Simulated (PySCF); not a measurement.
**C₂H₁₀O₂Si₃: density, localisation and related maps**

Input file:

```
{"job": {"kind": "nmr", "xc": "PBE0", "basis": "pcSseg-1"}, "charge": 0, "multiplicity": 1}
C     -2.812258    -0.456425     0.769959
C     -1.450825    -0.312194     0.154537
O     -0.610194    -1.186018     0.235704
Si    -0.916222     1.276958    -0.813688
O      0.625580     0.988178    -1.307926
Si     1.840000    -0.165650    -1.209249
Si     2.655023    -0.360302     0.982745
H     -2.897400    -1.421697     1.288533
H     -2.993750     0.369753     1.477200
H     -3.585951    -0.379676    -0.011948
H     -1.826340     1.500551    -1.975530
H     -0.982014     2.461304     0.093746
H      1.404911    -1.472675    -1.782303
H      2.950262     0.354393    -2.067174
H      1.579221    -0.649263     1.977152
H      3.326865     0.919537     1.376241
H      3.676406    -1.454098     1.040304
```

Launched as:

```sh
OMP_NUM_THREADS=1 python probes_run.py task.json out
```

Geometry: PBE0-D3(BJ)/def2-SVP.

Method: PBE0/pcSseg-1, SCF density, gas phase, non-relativistic (PySCF).

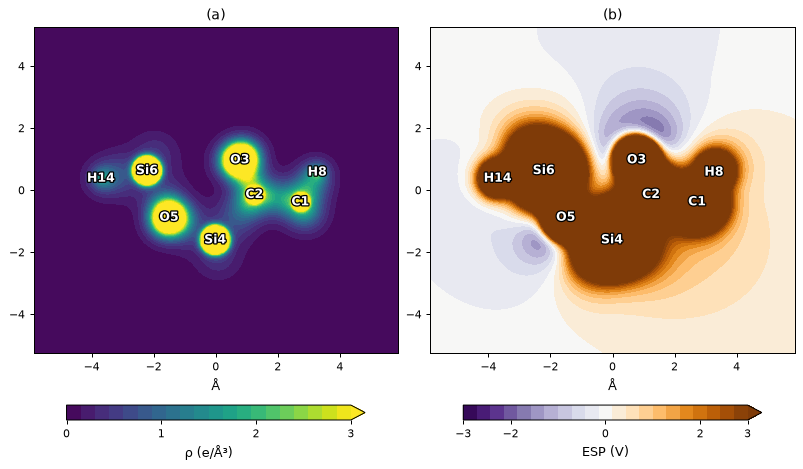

Figure 1. (a) total electron density; (b) molecular electrostatic potential on the plane of atoms O3, C2 and Si4.

> What does the map show?

Atoms in the plane: C, O, Si and H. C–O (1.22 Å): ρ at the midpoint is about 3.2 e/Å³. C–C (1.50 Å): ρ is about 1.7 e/Å³ halfway. Si–O (1.64 Å): ρ is about 1.1 e/Å³ halfway. C–Si (1.94 Å): ρ at the midpoint is about 0.91 e/Å³. C–H (1.10 Å): the density is about 2 e/Å³ at the midpoint. In this plane, outside the dense part of the molecule, the potential is most negative (−1.7 V) near O3.

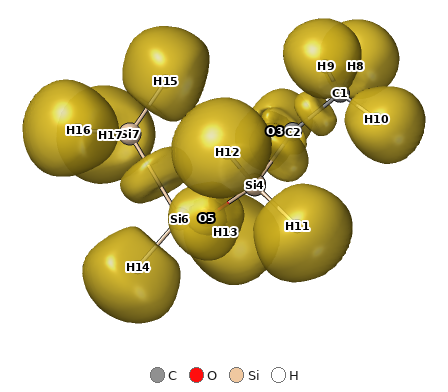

Figure 2. Isosurface of the ELF at 0.75 (yellow), seen at a tilt. Core shells and regions of very low density are left out.

> Identify the bonds, lone pairs and shells in this picture.

The surface consists of one region between bonded C–C atoms (shared pairs), one region between bonded C–Si atoms (shared pairs), one region between bonded Si–Si atoms (shared pairs), ten regions around hydrogen nuclei, one region on O in which the atom's valence shell and bonds are merged and one region wrapped around O (its lone pairs, merged into a ring or cap). Profiles from the grid: C–O (1.22 Å): the ELF peaks at about 0.85 between the atoms (a multiple bond). C–C (1.50 Å): the ELF peaks at about 0.95 between the atoms, as expected for localised, covalent bonding.

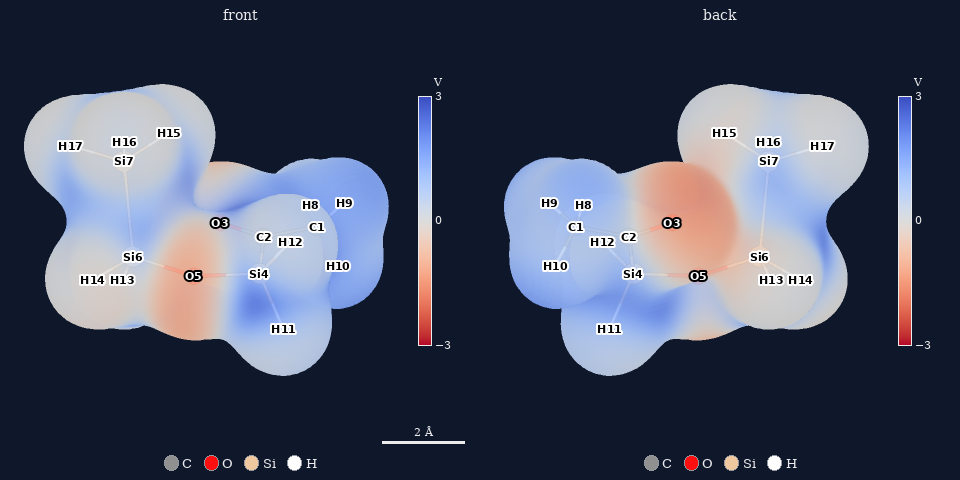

Figure 3. The electrostatic potential painted on the density surface at 0.004 e/bohr³, seen from the front and from behind; red is negative and blue positive.

> Describe the electrostatic potential map.

The most negative region (about −1.5 V) lies over O3, the most positive (about +2.5 V) over Si4. O3 is a likely acceptor of a hydrogen bond.

> How polar is the molecule by this calculation?

Its dipole moment is 3.00 D.

Run time: a run of the PBE0/pcSseg-1 NMR shielding calculation behind this (17 atoms in its input) took 33 s of wall time on one thread of Arm Neoverse V2, with a peak memory of 0.97 GiB. The host was shared with other jobs, which can slow a run.
